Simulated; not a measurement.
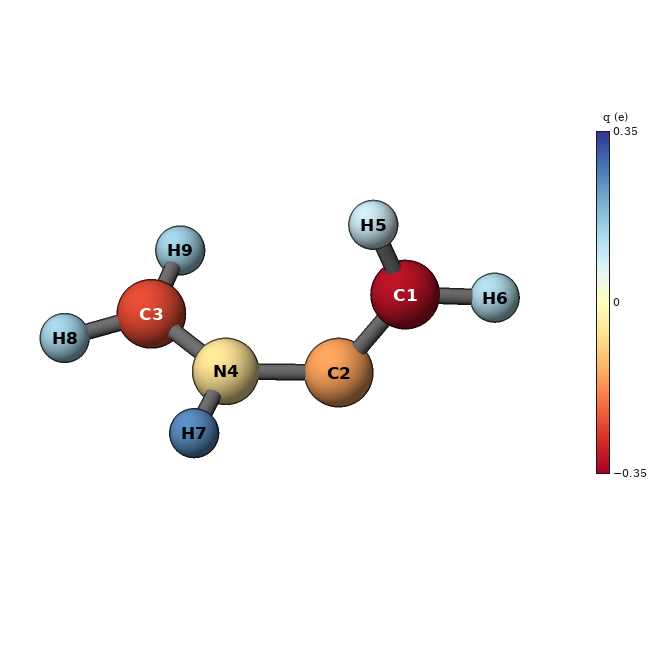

Atoms are coloured by their Mulliken charges. Computed geometry: PBE0-D4/def2-TZVP optimisation. No frequency run is at hand to confirm it as a minimum. Properties computed with RKS PBE0-D4/def2-TZVP.

List the Mulliken charges.

```json
{"atom": "C1", "value (e)": "−0.32"}
{"atom": "C2", "value (e)": "−0.15"}
{"atom": "C3", "value (e)": "−0.25"}
{"atom": "N4", "value (e)": "−0.06"}
{"atom": "H5", "value (e)": "0.10"}
{"atom": "H6", "value (e)": "0.13"}
{"atom": "H7", "value (e)": "0.25"}
{"atom": "H8", "value (e)": "0.15"}
{"atom": "H9", "value (e)": "0.15"}
```

Mulliken values depend strongly on the basis set and can even reverse the polarity of a bond.

The PBE0-D4/def2-TZVP run behind this (9 atoms in its input) took 34 s of wall time on 2 threads of Arm Neoverse V2. The host was shared with other jobs. The program was a development build.
